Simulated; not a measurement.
**What a change does: single-point calculation on Ga₂O₃**

System: Ga₂O₃ (P-3m1, 5 atoms in the cell).
Method of run 1: DFT, r2SCAN, plane waves, PAW, no spin polarisation.

The structure was built on a prototype by a generator. The geometry comes from this level: r2SCAN. Text and figures count atoms from 1; the logs count them from 0 in places.

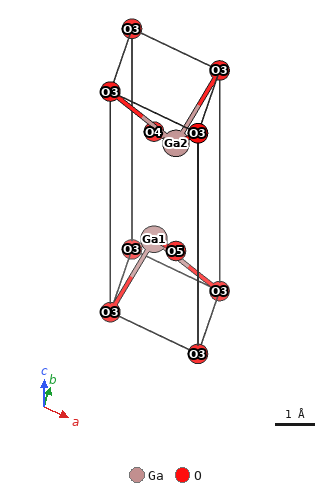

Fig. 1: The input geometry (ball-and-stick view of the cell of the calculation, seen at an oblique angle; atoms are numbered from 1 in the order of the input).

## The input, run 1
```yaml
crystal:
  lattice:
    - [2.9909461199, 0.0, 0.0]
    - [-1.49547306, 2.5902353212, 0.0]
    - [0.0, 0.0, 6.845786177]
  atoms:
    - { symbol: Ga, position: [0.3333333333, 0.6666666667, 0.2039202283] }
    - { symbol: Ga, position: [0.6666666667, 0.3333333333, 0.7960797717] }
    - { symbol: O, position: [0.0, 0.0, 0.0] }
    - { symbol: O, position: [0.3333333333, 0.6666666667, 0.691597905] }
    - { symbol: O, position: [0.6666666667, 0.3333333333, 0.308402095] }
kpoints:
  mp_grid: { grid: [9, 9, 4] }
hamiltonian:
  xc: r2scan
scf:
  occupations: { method: fixed }
  n_extra_bands: 5
output:
  forces: true
  stress: true
  eigenvalues: true
```

Command:
```bash
dft run input.yaml --threads 2 --pin off --max-ram 3686MiB --backend cpu --events-out ev --progress --plain --runs-dir out
```

Hardware: 2 threads of Arm Neoverse V2, 24 GiB of memory available, shared host.

## Output, shortened to warnings, some set-up lines, iterations and results (run 1)
```
Basis set: ecut = 500 eV, 1393 PW (Γ), exchange–correlation on 96×96×200 points (64 copies of the dense FFT grid, shifted against one another)
Symmetry: 12 space group operations
k-points: 43 of 324
Initial density: superposition of atomic densities (neutral atoms: chi_scale 0, normalization atom), corrected by the library's trained network
[...]
SCF iter   1: F=—  HF=-9287.945328 eV  |F-HF|=—  |Δ(HF+E_count)|=         —  Δρ=1.50e-2  dr2=9.37e-2  dr2_τ=2.00e-1  ethr=1.77e-3  ⟨swp⟩=5.0  Hψ=4254  notcnv=0  defer=129
SCF iter   2: F=—  HF=-9288.030515 eV  |F-HF|=—  |Δ(HF+E_count)|=   8.52e-2  Δρ=7.41e-3  dr2=2.64e-2  dr2_τ=9.61e-4  ethr=2.13e-4  ⟨swp⟩=2.1  Hψ=2522  notcnv=0  defer=129
SCF iter   3: F=—  HF=-9288.027716 eV  |F-HF|=—  |Δ(HF+E_count)|=   2.80e-3  Δρ=3.45e-3  dr2=3.73e-3  dr2_τ=3.62e-4  ethr=6.01e-5  ⟨swp⟩=3.0  Hψ=2064  notcnv=0  defer=129
SCF iter   4: F=—  HF=-9288.026731 eV  |F-HF|=—  |Δ(HF+E_count)|=   9.85e-4  Δρ=6.89e-4  dr2=2.41e-4  dr2_τ=4.91e-5  ethr=8.48e-6  ⟨swp⟩=2.0  Hψ=2021  notcnv=0  defer=129
SCF iter   5: F=—  HF=-9288.026762 eV  |F-HF|=—  |Δ(HF+E_count)|=   3.08e-5  Δρ=2.90e-4  dr2=3.12e-5  dr2_τ=1.89e-6  ethr=5.47e-7  ⟨swp⟩=2.9  Hψ=2139  notcnv=0  defer=129
SCF iter   6: F=—  HF=-9288.026771 eV  |F-HF|=—  |Δ(HF+E_count)|=   9.36e-6  Δρ=6.34e-5  dr2=1.76e-6  dr2_τ=2.02e-7  ethr=7.09e-8  ⟨swp⟩=2.0  Hψ=2001  notcnv=0  defer=52
SCF iter   7: F=—  HF=-9288.026771 eV  |F-HF|=—  |Δ(HF+E_count)|=   2.83e-7  Δρ=3.55e-5  dr2=5.38e-7  dr2_τ=6.80e-8  ethr=4.00e-9  ⟨swp⟩=2.0  Hψ=1963  notcnv=0  defer=51
SCF iter   8: F=-9288.026771 eV  HF=-9288.026771 eV  |F-HF|=4.55e-11  |Δ(HF+E_count)|=   1.93e-8  Δρ=1.05e-5  dr2=5.34e-8  dr2_τ=2.67e-9  ethr=2.27e-10  ⟨swp⟩=8.5  Hψ=6264  …
SCF 1 converged in 8 iterations: F = -9288.026771 eV  dr2 = 5.34e-8
SCF converged after 8 iterations
Free energy (F): -9288.026771 eV
Harris-Foulkes:  -9288.026771 eV  (|F-HF|=4.55e-11)
Internal energy: -9288.026771 eV  (E = F + TS)
E sigma→0 (E₀):  -9288.026771 eV
Fermi energy:    7.494150 eV
--- Per-component energies (eV) ---
  E_band       = -94.058443
  E_kinetic    = 762.078614
  E_local      = -4968.170510  (includes V_loc(G=0)·N_el)
  E_nonlocal   = 1014.327281
  E_hartree    = 2249.650485
  E_xc         = -342.168643
  E_vxc        = -431.904694  (∫ρ·V_xc dr)
  E_paw        = -4508.047381  (= ΣΔE_a)
  E_vpaw       = -995.616744  (= ΣTr[D̂ρ^β])
  E_aug_tail   = 0.003028  (compensation charges beyond the density's cutoff)
  E_vtau       = 25.920818  (kinetic-family band-sum trace: ∫τ·v_τ [+ j·A + Jᵃ·Aᵃ] dr)
  E_ewald      = -3494.297683
  E_core_change = -1.401962  (= ΣΔE_core)
  E_smearing   = -0.000000  (= −TS)
  E_closure    = -0.000000  (closes the sum)
  Σ components = -9288.026771   (vs F -9288.026771, Δ=0.00e0)
--- Forces (eV/Å), atoms counted from 1 ---
  atom   1  Ga     0.00000000    -0.00000000     0.00126427
  atom   2  Ga     0.00000000     0.00000000    -0.00126427
  atom   3  O      0.00000000     0.00000000     0.00000000
  atom   4  O      0.00000000    -0.00000000     0.00001095
  atom   5  O     -0.00000000     0.00000000    -0.00001095
  max |Σ_I F_I| component: 1.85e-17 eV/Å
--- Stress (GPa, compression-positive) ---
        0.027950      -0.000000       0.000000
        0.000000       0.027950       0.000000
        0.000000       0.000000      -0.001859
  P = ⅓ Tr σ = 0.0180 GPa (0.180 kbar)
```

The input of run 2 differs as follows (lines with − go, lines with + come):
```diff
-    - [2.9909461199, 0.0, 0.0]
-    - [-1.49547306, 2.5902353212, 0.0]
-    - [0.0, 0.0, 6.845786177]
+    - [2.9607324773, 0.0, 0.0]
+    - [-1.4803662386, 2.5640695391, 0.0]
+    - [0.0, 0.0, 6.7766320936]
```

Predict how the results change.

With the same functional and potentials, run 2 lies 6.4 meV per atom higher. The gap on the mesh goes from 3.12 to 3.39 eV. The pressure goes from 0.02 to 6.63 GPa. The largest force goes from 0.001 to 0.361 eV/Å. The volume per atom goes from 10.61 to 10.29 Å³. The cell is scaled evenly with the atoms at fixed fractional positions, so −ΔP/Δ ln V estimates the bulk modulus midway between the two volumes: about 220 GPa. The number of SCF iterations is the same. The plane waves at Γ go from 1393 to 1345.

## Output, shortened to warnings, some set-up lines, iterations and results (run 2)
```
Basis set: ecut = 500 eV, 1345 PW (Γ), exchange–correlation on 96×96×200 points (64 copies of the dense FFT grid, shifted against one another)
Symmetry: 12 space group operations
k-points: 43 of 324
Initial density: superposition of atomic densities (neutral atoms: chi_scale 0, normalization atom), corrected by the library's trained network
[...]
SCF iter   1: F=—  HF=-9287.902225 eV  |F-HF|=—  |Δ(HF+E_count)|=         —  Δρ=1.49e-2  dr2=8.31e-2  dr2_τ=2.16e-1  ethr=1.77e-3  ⟨swp⟩=5.0  Hψ=4277  notcnv=0  defer=127
SCF iter   2: F=—  HF=-9287.998314 eV  |F-HF|=—  |Δ(HF+E_count)|=   9.61e-2  Δρ=7.45e-3  dr2=2.58e-2  dr2_τ=8.05e-4  ethr=1.89e-4  ⟨swp⟩=2.1  Hψ=2526  notcnv=0  defer=129
SCF iter   3: F=—  HF=-9287.995692 eV  |F-HF|=—  |Δ(HF+E_count)|=   2.62e-3  Δρ=3.57e-3  dr2=3.58e-3  dr2_τ=3.68e-4  ethr=5.86e-5  ⟨swp⟩=3.0  Hψ=2063  notcnv=0  defer=129
SCF iter   4: F=—  HF=-9287.994641 eV  |F-HF|=—  |Δ(HF+E_count)|=   1.05e-3  Δρ=6.82e-4  dr2=2.17e-4  dr2_τ=4.33e-5  ethr=8.14e-6  ⟨swp⟩=2.0  Hψ=2021  notcnv=0  defer=129
SCF iter   5: F=—  HF=-9287.994677 eV  |F-HF|=—  |Δ(HF+E_count)|=   3.62e-5  Δρ=2.80e-4  dr2=2.95e-5  dr2_τ=1.70e-6  ethr=4.92e-7  ⟨swp⟩=2.9  Hψ=2087  notcnv=0  defer=129
SCF iter   6: F=—  HF=-9287.994689 eV  |F-HF|=—  |Δ(HF+E_count)|=   1.21e-5  Δρ=1.05e-4  dr2=4.49e-6  dr2_τ=6.53e-7  ethr=6.70e-8  ⟨swp⟩=2.0  Hψ=2012  notcnv=0  defer=56
SCF iter   7: F=—  HF=-9287.994688 eV  |F-HF|=—  |Δ(HF+E_count)|=   7.10e-7  Δρ=3.02e-5  dr2=3.55e-7  dr2_τ=3.34e-8  ethr=1.02e-8  ⟨swp⟩=2.2  Hψ=1992  notcnv=0  defer=56
SCF iter   8: F=-9287.994689 eV  HF=-9287.994689 eV  |F-HF|=3.03e-9  |Δ(HF+E_count)|=   2.54e-7  Δρ=6.94e-6  dr2=2.45e-8  dr2_τ=1.86e-9  ethr=2.27e-10  ⟨swp⟩=10.3  Hψ=6022  …
SCF 1 converged in 8 iterations: F = -9287.994689 eV  dr2 = 2.45e-8
SCF converged after 8 iterations
Free energy (F): -9287.994689 eV
Harris-Foulkes:  -9287.994689 eV  (|F-HF|=3.03e-9)
Internal energy: -9287.994689 eV  (E = F + TS)
E sigma→0 (E₀):  -9287.994689 eV
Fermi energy:    7.919933 eV
--- Per-component energies (eV) ---
  E_band       = -76.226725
  E_kinetic    = 765.075670
  E_local      = -4917.099825  (includes V_loc(G=0)·N_el)
  E_nonlocal   = 1014.888333
  E_hartree    = 2231.967928
  E_xc         = -343.171539
  E_vxc        = -433.234225  (∫ρ·V_xc dr)
  E_paw        = -4508.300101  (= ΣΔE_a)
  E_vpaw       = -995.719239  (= ΣTr[D̂ρ^β])
  E_aug_tail   = 0.003054  (compensation charges beyond the density's cutoff)
  E_vtau       = 25.921422  (kinetic-family band-sum trace: ∫τ·v_τ [+ j·A + Jᵃ·Aᵃ] dr)
  E_ewald      = -3529.956245
  E_core_change = -1.401962  (= ΣΔE_core)
  E_smearing   = -0.000000  (= −TS)
  E_closure    = 0.000000  (closes the sum)
  Σ components = -9287.994689   (vs F -9287.994689, Δ=0.00e0)
--- Forces (eV/Å), atoms counted from 1 ---
  atom   1  Ga     0.00000000    -0.00000000    -0.08486895
  atom   2  Ga    -0.00000000     0.00000000     0.08486895
  atom   3  O      0.00000000    -0.00000000     0.00000000
  atom   4  O     -0.00000000    -0.00000000    -0.36079969
  atom   5  O     -0.00000000     0.00000000     0.36079969
  max |Σ_I F_I| component: 1.11e-16 eV/Å
--- Stress (GPa, compression-positive) ---
        7.718538      -0.000000      -0.000000
       -0.000000       7.718538      -0.000000
       -0.000000      -0.000000       4.456139
  P = ⅓ Tr σ = 6.6311 GPa (66.311 kbar)
```

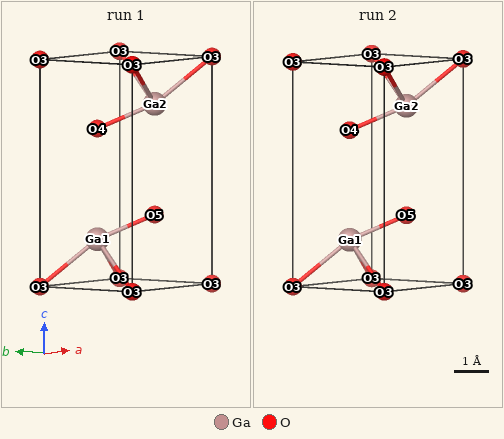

Fig. 2: The two input geometries at one scale (ball-and-stick view of the cell of the calculation, seen at an oblique angle). No atom moves by more than 0.005 Å relative to the cell. The drawn cell changes as follows: a = b 2.991 → 2.961 Å (−1.0 %), c 6.846 → 6.777 Å (−1.0 %); the volume changes by −3.0 %. Among the contacts that change: Ga1–O3 2.221 → 2.198 Å, Ga1–O5 1.869 → 1.850 Å.

## The two runs side by side

| quantity | run 1 | run 2 |
| --- | --- | --- |
| outcome | converged | converged |
| free energy per atom (eV) | −1857.6054 | −1857.5989 |
| gap on the mesh (eV) | 3.12 | 3.39 |
| pressure (GPa) | 0.02 | 6.63 |
| volume per atom (Å³) | 10.61 | 10.29 |
| largest force (eV/Å) | 0.001 | 0.361 |
| SCF iterations | 8 | 8 |
| irreducible k-points | 43 | 43 |
| plane waves at Γ | 1393 | 1345 |
| wall time (shared host) | 3.8 s | 3.7 s |

For run 2: The cell is under a pressure of 6.6 GPa at this level, so it is not at its equilibrium volume.
